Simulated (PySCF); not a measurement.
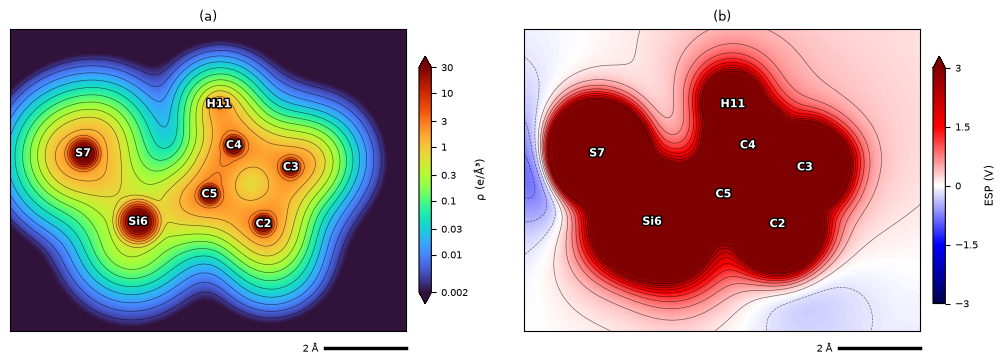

The picture shows: C₄H₇FSSi. (a) electron density; (b) molecular electrostatic potential on the plane of atoms C4, C5 and Si6.

Geometry: GFN2-xTB.

These are results of B3LYP/def2-SVPD, SCF density, gas phase (PySCF), not measurements.

```tsv
atom	x (Å)	y (Å)	z (Å)
F	-1.9030	1.1388	0.9892
C	-1.4490	0.4175	-0.0862
C	-1.6740	-1.1105	-0.0012
C	-0.1795	-1.2070	-0.0931
C	0.0349	0.1162	-0.1006
Si	1.4992	1.2750	-0.1046
S	3.2879	0.0833	-0.2349
H	-1.8405	0.9083	-0.9815
H	-2.0914	-1.4243	0.9541
H	-2.2481	-1.5530	-0.8141
H	0.4714	-2.0606	-0.1498
H	1.5450	2.0493	1.1311
H	1.5311	2.0876	-1.3121
H	3.0152	-0.7210	0.7814
```

### Describe what can be read from this map.

The section cuts through C, Si, S and H sites.
C–C (1.34 Å): ρ at the midpoint is about 2.3 e/Å³.
C–Si (1.87 Å): ρ is about 0.96 e/Å³ halfway.
Si–S (2.15 Å): the density is about 0.8 e/Å³ at the midpoint.
C–H (1.07 Å): the density is about 2 e/Å³ at the midpoint.
C–C (1.50 Å): the density is about 1.7 e/Å³ at the midpoint.
Outside the dense part of the molecule the potential is most negative (−0.8 V) near S7.

Run time: the TDDFT B3LYP/def2-SVPD run behind this (14 atoms in its input) took 73 s of wall time on one thread of Arm Neoverse N1, with a peak memory of 0.78 GiB. The host was shared with other jobs, which can slow a run.
